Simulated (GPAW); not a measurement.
# Where the electrons go in LiNbO₃

LiNbO₃, trigonal, space group R3c (No. 161), a = 5.194 Å and c = 13.991 Å. Plotted is the density by PBE in GPAW (a 550 eV cutoff and 5 × 5 × 5 k-points) minus the superposed densities of free spherical atoms, in a plane that holds the shortest Nb–O distance. The cell and the atoms were relaxed with PBE first. Green marks more electrons than in the free atoms, pink fewer; grey discs hide the 0.65 Å about each nucleus in or near the plane.

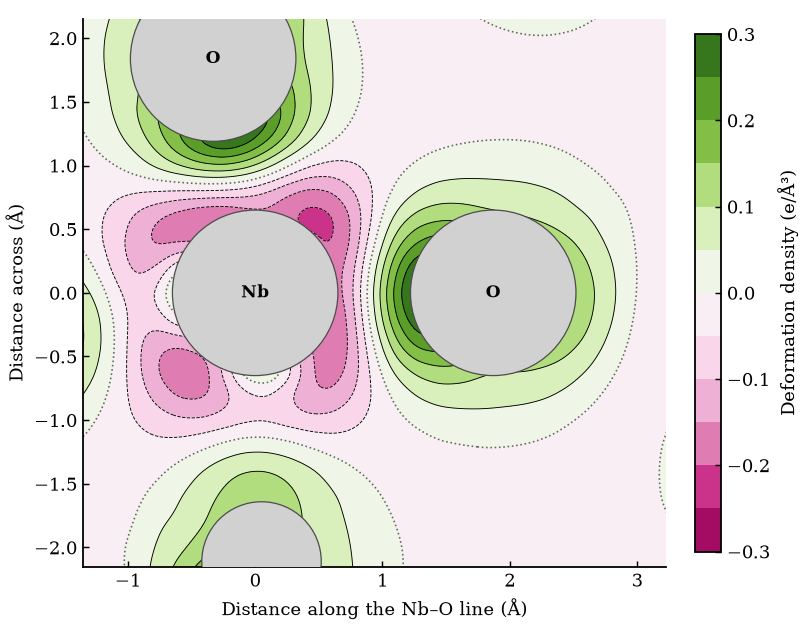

**Does electron density gather or thin out halfway between Nb and O?** It gathers: the map stands at 0.064 e/Å³ there.

**By how much does the density change from one colour step to the next?** By 0.05 e/Å³.

**What would the map show for atoms that didn't interact?** Zero everywhere, since the free atoms' density is taken off.

Summed over the region nearest to each atom, the charges are O −0.35 e, Li +0.17 e and Nb +0.89 e (positive: electrons lost). In the whole cell, more than half an ångström from the nuclei, the deformation density runs from −0.270 to 0.369 e/Å³.

Values given without a source come from calculations.

Cost of the run (GPAW, SCF and density, PBE, LiNbO3, 10 atoms, k-mesh 5×5×5, cutoff 550 eV): 17 s of wall time on 8 MPI ranks of Arm Neoverse V2, shared host.
